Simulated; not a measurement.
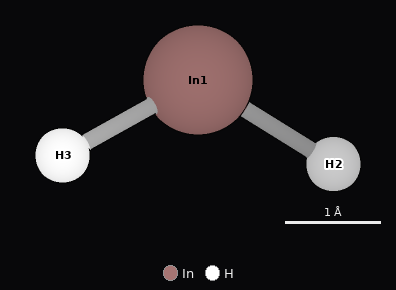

*The input geometry (ball-and-stick view, seen at a tilt; atoms are numbered from 1 in the order of the input). Sticks mark near contacts.*

Bond lengths as drawn: H–In 1.72 to 1.73 Å.

Geometry relaxation of InH₂

The run: geometry relaxation of InH₂, multiplicity 2. Method and program: B3LYP/def2-SVP, UKS, core potentials def2-SVP.

Figures and captions count atoms from 1; the log counts them from 0 in places.

## Input
```yaml
crystal:
  periodic: [false, false, false]
  atoms:
    - symbol: In
      position_ang: [-0.847800, -1.304800, 1.038800]
    - symbol: H
      position_ang: [-1.599800, -2.644700, 0.254600]
    - symbol: H
      position_ang: [-0.978900, -1.069400, 2.742600]
basis:
  gaussian:
    orbitals: def2-SVP
hamiltonian:
  xc: {name: B3LYP}
relax: {}
magnetization:
  spin_polarized: true
  initial_magnetization: 1
```

Run on 1 thread of Arm Neoverse V2, 24 GiB of memory available, shared host.

Launched with:
```bash
dft run in.yaml --threads 1 --pin off --max-ram 3480MiB --events-out events.jsonl --progress --plain --runs-dir runs
```

## What the program printed
```
The last accepted step is kept in runs//last_step.txt (removed where the run ends without a failure and the disk answers)
Functional definition: B3LYP
  name "B3LYP"
  parameter a0 = 0.2
  parameter ax = 0.72
  parameter ac = 0.81
  exchange = (1 - a0 - ax)*slater_x + ax*b88_x + a0*exact_x
  correlation = (1 - ac)*vwn_rpa_c + ac*lyp_c
477 factors; integrals over basis functions are off by at most 3.9e-4 eV
mean field evaluation 1: about -5205.8956 eV, gradient 8.4e0 eV
mean field evaluation 2: about -5206.2912 eV, gradient 5.3e0 eV
mean field evaluation 4: about -5206.5237 eV, gradient 1.4e-1 eV
mean field evaluation 8: about -5206.5242 eV, gradient 2.9e-3 eV
mean field -5206.52419496 eV, -191.3362350561 hartree, gradient 2.7e-5 eV, S^2 0.752301; 0 other end points of the search recorded, 0 dependent functions left out
the calculation of the forces begins
reference -5206.52439955 eV, -191.3362425746 hartree; 12, 11 occupied and 24, 25 virtual orbitals, 477 factors
relax step   1: F+E_penalty+E_count = -5206.52419496 eV  Δ(F+E_penalty+E_count) = +0.000e0 eV  max|allowed force component| = 5.614e-1 eV/Å  Δτ_max = 0.0000 Å  (24 SCF iters, accepted)
these checks for a lower state are left out or cut short: starts, cluster_reference, orbital_swaps, neighbouring_geometries, increment
477 factors; integrals over basis functions are off by at most 4.1e-4 eV
mean field evaluation 16: about -5206.5559 eV, gradient 5.0e-2 eV
mean field -5206.55599434 eV, -191.3374036616 hartree, gradient 1.7e-5 eV, S^2 0.753306; 0 other end points of the search recorded, 0 dependent functions left out
the calculation of the forces begins
reference -5206.55619983 eV, -191.3374112131 hartree; 12, 11 occupied and 24, 25 virtual orbitals, 477 factors
relax step   2: F+E_penalty+E_count = -5206.55599434 eV  Δ(F+E_penalty+E_count) = -3.180e-2 eV  max|allowed force component| = 7.887e-2 eV/Å  Δτ_max = 0.0509 Å  (27 SCF iters, accepted)
these checks for a lower state are left out or cut short: starts, cluster_reference, orbital_swaps, neighbouring_geometries, increment
477 factors; integrals over basis functions are off by at most 4.0e-4 eV
mean field -5206.55655822 eV, -191.3374243838 hartree, gradient 1.6e-5 eV, S^2 0.753179; 0 other end points of the search recorded, 0 dependent functions left out
the calculation of the forces begins
reference -5206.55676388 eV, -191.3374319418 hartree; 12, 11 occupied and 24, 25 virtual orbitals, 477 factors
relax step   3: F+E_penalty+E_count = -5206.55655822 eV  Δ(F+E_penalty+E_count) = -5.639e-4 eV  max|allowed force component| = 2.069e-2 eV/Å  Δτ_max = 0.0194 Å  (27 SCF iters, accepted)
these checks for a lower state are left out or cut short: starts, cluster_reference, orbital_swaps, neighbouring_geometries, increment
477 factors; integrals over basis functions are off by at most 4.0e-4 eV
mean field evaluation 32: about -5206.5568 eV, gradient 7.6e-5 eV
mean field -5206.55683740 eV, -191.3374346436 hartree, gradient 7.6e-5 eV, S^2 0.753160; 0 other end points of the search recorded, 0 dependent functions left out
the calculation of the forces begins
reference -5206.55704289 eV, -191.3374421951 hartree; 12, 11 occupied and 24, 25 virtual orbitals, 477 factors
relax step   4: F+E_penalty+E_count = -5206.55683740 eV  Δ(F+E_penalty+E_count) = -2.792e-4 eV  max|allowed force component| = 1.016e-3 eV/Å  Δτ_max = 0.0084 Å  (21 SCF iters, accepted)
```

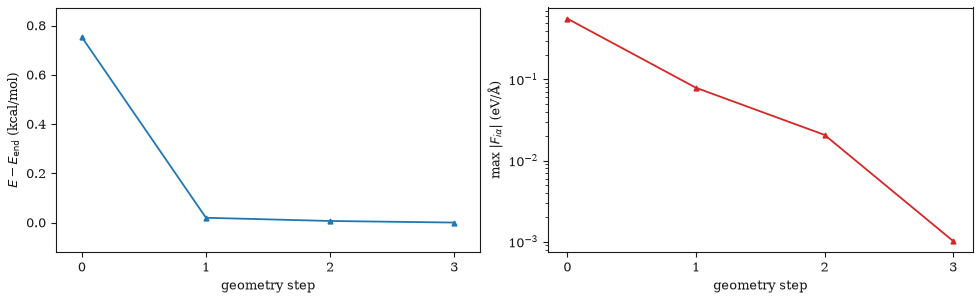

*Progress of the relaxation, step by step (the first geometry is step 0 here and step 1 in the log).*

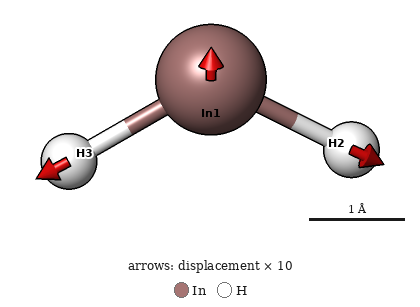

*The starting structure with the displacements as red arrows, magnified 10 times (ball-and-stick view, seen at a tilt). The two geometries are laid on each other by the best rigid fit.*

The energy falls by 0.75 kcal/mol in 3 geometry steps. Largest force component: 0.56 eV/Å at the start, 0.001 eV/Å at the end. The largest moves after the best rigid fit, 0.041 Å, are those of H2 and H3. By element the largest moves are H 0.041 Å, In 0.037 Å. Distances before and after: In1–H3 1.725 → 1.784 Å, In1–H2 1.725 → 1.784 Å. (Atoms are counted from 1 in the order of the input.)

```
477 factors; integrals over basis functions are off by at most 4.0e-4 eV
mean field -5206.55683740 eV, -191.3374346436 hartree, gradient 7.6e-5 eV, S^2 0.753160; 1 other end points of the search recorded, 0 dependent functions left out
the calculation of the forces begins
reference -5206.55704289 eV, -191.3374421951 hartree; 12, 11 occupied and 24, 25 virtual orbitals, 477 factors
Total energy: -5206.55704289 eV, -191.3374421951 hartree
Atom 0 at    -0.828311    -1.280433     1.018476 Å, force     0.000694     0.000867    -0.000729 eV/Å
Atom 1 at    -1.616963    -2.675711     0.235013 Å, force    -0.000509    -0.000844    -0.000287 eV/Å
Atom 2 at    -0.981226    -1.062756     2.782511 Å, force    -0.000186    -0.000023     0.001016 eV/Å
Dipole moment:     0.049994     0.062527    -0.052065 e Å
```

## Trajectory as extended XYZ (Å, eV, eV/Å), 4 frames, from step=1 to step=4
```
3
Properties=species:S:1:pos:R:3:forces:R:3 step=1 energy=-5206.52419
In   -0.8478   -1.3048    1.0388    0.3063   0.3828  -0.3198
H    -1.5998   -2.6447    0.2546   -0.2532  -0.4454  -0.2416
H    -0.9789   -1.0694    2.7426   -0.0531   0.0625   0.5614
3
Properties=species:S:1:pos:R:3:forces:R:3 step=2 energy=-5206.55599
In   -0.8287   -1.2810    1.0189   -0.0305  -0.0381   0.0318
H    -1.6191   -2.6815    0.2252    0.0309   0.0589   0.0471
H    -0.9786   -1.0564    2.7919   -0.0005  -0.0208  -0.0789
3
Properties=species:S:1:pos:R:3:forces:R:3 step=3 energy=-5206.55656
In   -0.8240   -1.2751    1.0140   -0.0139  -0.0174   0.0145
H    -1.6176   -2.6746    0.2433    0.0036   0.0002  -0.0207
H    -0.9849   -1.0693    2.7787    0.0103   0.0172   0.0062
3
Properties=species:S:1:pos:R:3:forces:R:3 step=4 energy=-5206.55684
In   -0.8283   -1.2804    1.0185    0.0007   0.0009  -0.0007
H    -1.6170   -2.6757    0.2350   -0.0005  -0.0008  -0.0003
H    -0.9812   -1.0628    2.7825   -0.0002   0.0000   0.0010
```

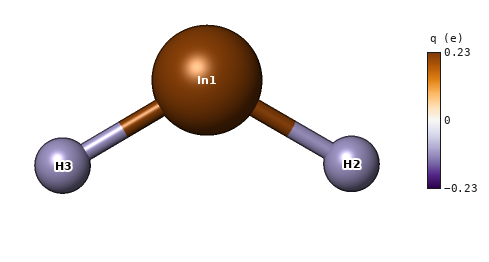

*Mulliken charges, as the colour of each atom (ball-and-stick view, seen on its broad side; atoms are numbered from 1 in the order of the input).*

By element: In +0.22 and H −0.11 e.

## Summary

| quantity | value |
| --- | --- |
| outcome | converged |
| total energy | −191.337442 hartree |
| basis functions | 36 |
| largest force | 0.001 eV/Å |
| ⟨S²⟩ | 0.753 |
| SCF solution under orbital rotations | stable |
| dipole moment | 0.46 D |
| wall time | 4.8 s |
| peak memory | 0.099 GiB |
